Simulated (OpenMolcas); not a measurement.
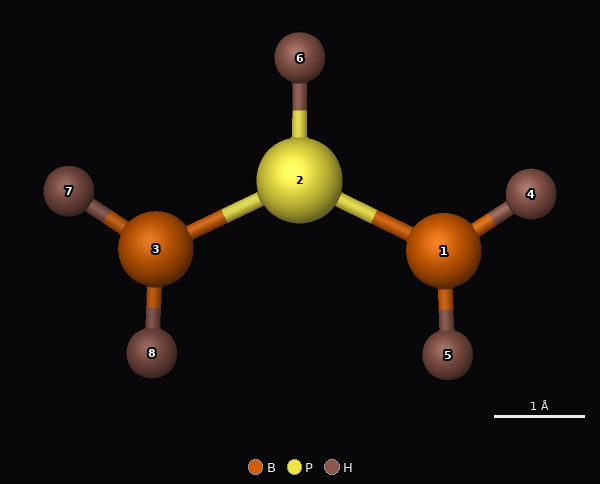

The structure (ball-and-stick view, seen on its broad side; atoms are numbered from 1 in the order of the input). Bond lengths as drawn: B–H 1.17 Å, B–P 1.80 Å and H–P 1.38 Å.

## Property calculation, with input and output: B2PH5

System: B2PH5, SMILES BPB.
Method: BP86/6-31++G**, RKS, PCM solvent dmso-d6 (OpenMolcas 26.06).

The run did not end well. The geometry comes from this level: GFN2-xTB.

Input:
```
&GATEWAY
 BasLib = $CurrDir
 Coord
 8
 bohr
 B     -2.31090828     1.42695109    -1.46111734
 P     -0.10059012     0.46133884     0.92452961
 B      2.43751993    -1.77322451     0.65399642
 H     -3.95559362     2.82160677    -0.98932832
 H     -2.04851981     0.62553714    -3.50598998
 H     -0.51988255     1.41534818     3.30590578
 H      3.66657891    -2.31708769     2.40594261
 H      2.83139555    -2.66043203    -1.33393877
 Basis = 6-31ppGss
 Group = NoSym
 RF-Input
 PCM-Model
 Solvent=dmso-d6
 End of RF-Input

&SEWARD

&SCF
 KSDFT = 2
 1.0 GGA_X_B88
 1.0 GGA_C_P86
 PrOrbitals = 1 1

&LOCALISATION
 Cholesky
```

Hardware: 1 thread of Intel Xeon @ 2.90GHz (Ice Lake), 192 GiB of memory available, shared host.

Launch command:
```bash
export MOLCAS_MEM=1860
pymolcas job.inp > job.log
```

Log:
```
--- Start Module: gateway ---

                                              &GATEWAY

                       available to each process: 1.9 GB of memory, 1 thread

  Unrecognized solvent: dmso-d6
 Allowed solvents are:
 WATER
 ACETONITRILE
 METHANOL
 ETHANOL
 ISOQUINOLINE
 QUINOLINE
 CHLOROFORM
 ETHYLETHER
 METHYLENECHLORIDE
 DICHLOROETHANE
 CARBONTETRACHLORIDE
 BENZENE
 TOLUENE
 CHLOROBENZENE
 NITROMETHANE
 HEPTANE
 CYCLOHEXANE
 ANILINE
 ACETONE
 TETRAHYDROFURAN
 DIMETHYLSULFOXIDE
 ARGON
 KRYPTON
 XENON

--- Stop Module: gateway /rc=-6 ---

.########################.
.# Non-zero return code #.
.########################.

    Timing: Wall=0.05 User=0.03 System=0.02
```

Outcome:

```csv
quantity,value
outcome,ended with an error
peak memory,0.25 GiB
```

What went wrong:

Some settings of this run were drawn to be unusual or wrong (solv set to dmso-d6 (from water)). The run ended with an error.

Time and hardware: the OpenMolcas run behind this (8 atoms in its input) lasted 0.28 s of wall time on one thread of Intel Xeon Platinum 8375C (Ice Lake). The machine was shared, so the time is rough.
